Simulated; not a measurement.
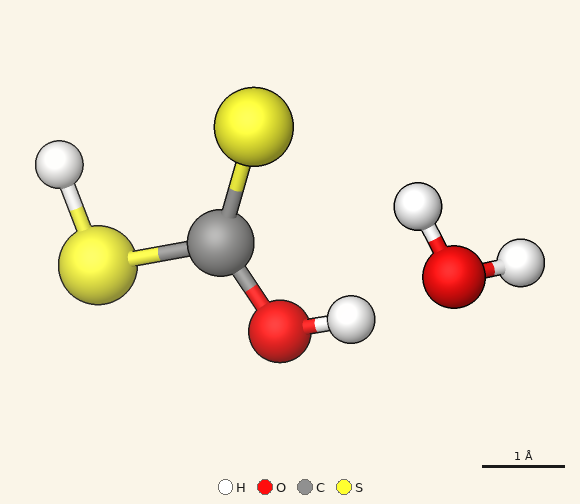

The picture shows the input geometry.

The calculation was set up as follows.

```yaml
crystal:
  periodic: [false, false, false]
  atoms:
    - {symbol: H, position_ang: [-0.259154, -1.104059, -0.222753]}
    - {symbol: O, position_ang: [-0.503755, -0.773071, 0.695228]}
    - {symbol: C, position_ang: [-0.084542, 0.452978, 0.861513]}
    - {symbol: S, position_ang: [-0.526228, 1.007252, 2.458222]}
    - {symbol: S, position_ang: [0.737387, 1.365553, -0.240129]}
    - {symbol: H, position_ang: [0.665063, -0.442471, -1.714884]}
    - {symbol: O, position_ang: [0.295077, -1.347476, -1.713540]}
    - {symbol: H, position_ang: [0.022089, 2.220965, 2.305340]}
    - {symbol: H, position_ang: [-0.345937, -1.379570, -2.428895]}
basis:
  gaussian: {orbitals: def2-SVP}
hamiltonian: {xc: {name: BHLYP}, dispersion: d4}
neb:
  images: 3
  climbing: false
  max_iterations: 40
  initial_path: idpp
  f_tol: 0.1
  final_atoms:
    - {symbol: H, position_ang: [-0.157581, -1.567295, -0.909294]}
    - {symbol: O, position_ang: [-0.602497, -0.763096, 0.796570]}
    - {symbol: C, position_ang: [-0.180756, 0.352198, 0.967003]}
    - {symbol: S, position_ang: [-0.491551, 1.175737, 2.502411]}
    - {symbol: S, position_ang: [0.751881, 1.281523, -0.204462]}
    - {symbol: H, position_ang: [0.713885, 0.296477, -1.145673]}
    - {symbol: O, position_ang: [0.260308, -1.478894, -1.780746]}
    - {symbol: H, position_ang: [0.146780, 2.317502, 2.196713]}
    - {symbol: H, position_ang: [-0.440470, -1.614052, -2.422423]}
```

It was started with:

```sh
dft run in.yaml --threads 4 --pin off --events-out ev --progress --plain --max-ram 9574MiB
```

Output (its end):

```
mean field -26852.82602527 eV, -986.8231549293 hartree, gradient 3.5e-6 eV, S^2 0.000000; 0 other end points of the search recorded, 0 dependent functions left out
the calculation of the forces begins
reference -26852.82616291 eV, -986.8231599877 hartree; 29, 29 occupied and 69, 69 virtual orbitals, 1018 factors
these checks for a lower state are left out or cut short: stability, starts, cluster_reference, orbital_swaps, neighbouring_geometries, increment
1018 factors; integrals over basis functions are off by at most 1.1e-3 eV
mean field -26852.80535570 eV, -986.8223953367 hartree, gradient 3.6e-6 eV, S^2 0.000000; 0 other end points of the search recorded, 0 dependent functions left out
the calculation of the forces begins
reference -26852.80549284 eV, -986.8224003766 hartree; 29, 29 occupied and 69, 69 virtual orbitals, 1018 factors
these checks for a lower state are left out or cut short: stability, starts, cluster_reference, orbital_swaps, neighbouring_geometries, increment
1018 factors; integrals over basis functions are off by at most 1.1e-3 eV
mean field -26852.82316520 eV, -986.8230498240 hartree, gradient 3.5e-6 eV, S^2 0.000000; 0 other end points of the search recorded, 0 dependent functions left out
the calculation of the forces begins
reference -26852.82330291 eV, -986.8230548847 hartree; 29, 29 occupied and 69, 69 virtual orbitals, 1018 factors
these checks for a lower state are left out or cut short: stability, starts, cluster_reference, orbital_swaps, neighbouring_geometries, increment
1018 factors; integrals over basis functions are off by at most 1.1e-3 eV
mean field -26852.72343852 eV, -986.8193849358 hartree, gradient 3.8e-6 eV, S^2 0.000000; 0 other end points of the search recorded, 0 dependent functions left out
the calculation of the forces begins
reference -26852.72357793 eV, -986.8193900592 hartree; 29, 29 occupied and 69, 69 virtual orbitals, 1018 factors
these checks for a lower state are left out or cut short: stability, starts, cluster_reference, orbital_swaps, neighbouring_geometries, increment
1018 factors; integrals over basis functions are off by at most 1.1e-3 eV
mean field -26852.74225476 eV, -986.8200764200 hartree, gradient 3.9e-6 eV, S^2 0.000000; 0 other end points of the search recorded, 0 dependent functions left out
the calculation of the forces begins
reference -26852.74239416 eV, -986.8200815429 hartree; 29, 29 occupied and 69, 69 virtual orbitals, 1018 factors
NEB iter   9: max|band force component| = 3.352e-2 eV/Å  barrier→ = 0.5296 eV  barrier← = 0.4530 eV  highest movable image's point: of a kind that is not told: the force calls were inconclusive, a negative curvature could not be distinguished from the path's own, the only one lies far off the path, or fixed occupations may fill a level only in part  Δτ_max = 0.0000 Å  (642 SCF iters)
Total energy: -26853.10685805 eV, -986.8334753438 hartree
Atom 0 at    -0.161020    -1.342866    -0.614040 Å, force     0.040516    -0.150913    -0.253330 eV/Å
Atom 1 at    -0.541765    -0.829832     0.714102 Å, force    -0.041066     0.000609     0.059429 eV/Å
Atom 2 at    -0.133378     0.318438     0.834218 Å, force    -0.015757    -0.014446     0.024413 eV/Å
Atom 3 at    -0.476080     1.082246     2.385073 Å, force     0.002152     0.076210     0.037555 eV/Å
Atom 4 at     0.728814     1.191697    -0.389779 Å, force    -0.002309    -0.057217     0.009116 eV/Å
Atom 5 at     0.638997    -0.151307    -1.305668 Å, force     0.041747     0.244306     0.152026 eV/Å
Atom 6 at     0.271525    -1.291736    -1.545301 Å, force     0.005709    -0.096609    -0.034754 eV/Å
Atom 7 at     0.103044     2.258295     2.117223 Å, force     0.029384     0.042805    -0.017431 eV/Å
Atom 8 at    -0.430136    -1.234834    -2.195726 Å, force    -0.060375    -0.044747     0.022976 eV/Å
Dipole moment:    -0.186563     0.002576    -0.406762 e Å
```

The run converged.

The run behind this (9 atoms in its input) needed 57 s (wall time) on 4 threads of Arm Neoverse V1. The host was shared with other jobs. The program was a development build.
